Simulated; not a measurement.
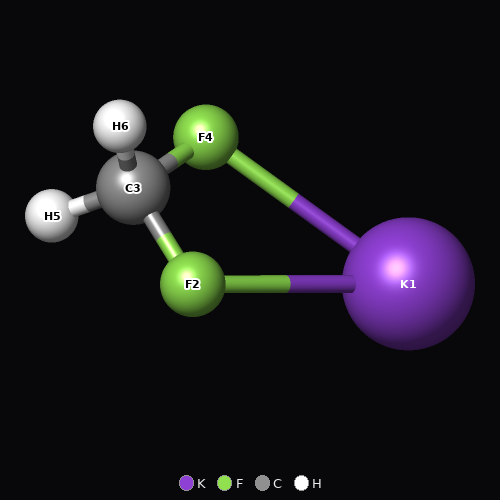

The system is CH2F2K, charge +1; the picture shows the reference structure. The turn is about an axis along (0.99, 0.09, 0.04) in the frame of the relaxed pair, normal to the line between the partners. The first coordinate is: distance F4···K1; the second: turn of K1 about F4. Grid: 13 × 13 points. At 39 points there is no value (left out of the scan, as a rule where atoms come close). Energies are in eV, from the ion and the molecule far apart, frozen as in the relaxed pair, each in its own basis (no counterpoise correction). The calculation used RHF/def2-SVPD.

Its coordinates:

```xyz
6

K     0.0886    0.3360   -2.7491
F     0.1106   -1.0377   -0.2990
C    -0.0207   -0.0785    0.6420
F    -0.0994    1.0799   -0.0472
H    -0.9431   -0.2347    1.1871
H     0.8640   -0.0650    1.2661
```

Range: distance F4···K1 from 2.359 to 4.959 Å; turn of K1 about F4 from −90 to 90°.

Predict the map.

The lowest grid point is at distance F4···K1 = 2.733 Å, turn of K1 about F4 = 0°, −0.603 eV from the ion and the molecule far apart, frozen as in the relaxed pair, each in its own basis (no counterpoise correction). Some other grid points that lie below all their computed neighbours, which need not make them true minima: distance F4···K1 = 3.345 Å, turn of K1 about F4 = −15° (0.035 eV higher); distance F4···K1 = 4.097 Å, turn of K1 about F4 = −30° (0.087 eV higher). The highest grid point, distance F4···K1 = 3.833 Å, turn of K1 about F4 = −90°, lies 1.979 eV above the lowest.

| turn of K1 about F4 ↓, distance F4···K1 → | 2.359 | 2.440 | 2.571 | 2.733 | 2.918 | 3.123 | 3.345 | 3.582 | 3.833 | 4.097 | 4.374 | 4.661 | 4.959 |
| --- | --- | --- | --- | --- | --- | --- | --- | --- | --- | --- | --- | --- | --- |
| 90 | −0.336 | −0.388 | −0.425 | −0.424 | −0.395 | −0.353 | −0.308 | −0.268 | −0.232 | −0.202 | −0.176 | −0.153 | −0.134 |
| 75 | −0.380 | −0.430 | −0.464 | −0.461 | −0.431 | −0.387 | −0.341 | −0.299 | −0.262 | −0.230 | −0.202 | −0.178 | −0.157 |
| 60 | −0.409 | −0.459 | −0.494 | −0.491 | −0.460 | −0.416 | −0.368 | −0.325 | −0.286 | −0.253 | −0.224 | −0.198 | −0.176 |
| 45 | −0.426 | −0.480 | −0.519 | −0.518 | −0.487 | −0.442 | −0.394 | −0.349 | −0.309 | −0.274 | −0.243 | −0.216 | −0.193 |
| 30 | −0.437 | −0.497 | −0.541 | −0.544 | −0.515 | −0.470 | −0.421 | −0.374 | −0.333 | −0.296 | −0.263 | −0.235 | −0.210 |
| 15 | −0.445 | −0.513 | −0.568 | −0.578 | −0.552 | −0.508 | −0.457 | −0.408 | −0.363 | −0.323 | −0.288 | −0.257 | −0.230 |
| 0 | −0.354 | −0.458 | −0.556 | −0.603 | −0.600 | −0.566 | −0.517 | −0.464 | −0.413 | −0.367 | −0.325 | −0.289 | −0.257 |
| −15 | 0.860 | 0.528 | 0.121 | −0.212 | −0.430 | −0.540 | −0.567 | −0.544 | −0.496 | −0.440 | −0.386 | −0.338 | −0.296 |
| −30 | – | – | – | – | – | 0.971 | 0.072 | −0.358 | −0.507 | −0.516 | −0.468 | −0.406 | −0.348 |
| −45 | – | – | – | – | – | – | – | – | 0.351 | −0.302 | −0.468 | −0.456 | −0.395 |
| −60 | – | – | – | – | – | – | – | – | – | 0.647 | −0.202 | −0.393 | −0.380 |
| −75 | – | – | – | – | – | – | – | – | – | 0.973 | 0.006 | −0.244 | −0.261 |
| −90 | – | – | – | – | – | – | – | – | 1.376 | 0.398 | 0.051 | −0.042 | −0.048 |

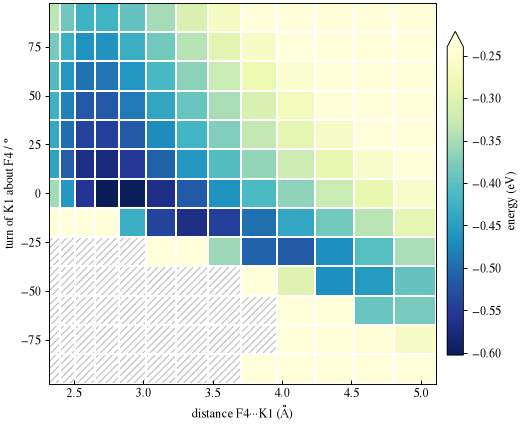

In the figure: one coloured cell a grid point, one colour for all values above the top of the scale, hatched blanks where no value was computed.

Each point was launched as `dft run input.yaml --threads 1 --pin off --max-ram 2560MiB --backend cpu --events-out ev --progress --plain --runs-dir out`. Time for the 130 points that were run: 4.4 min on 1 thread of Arm Neoverse V2, on a shared host.
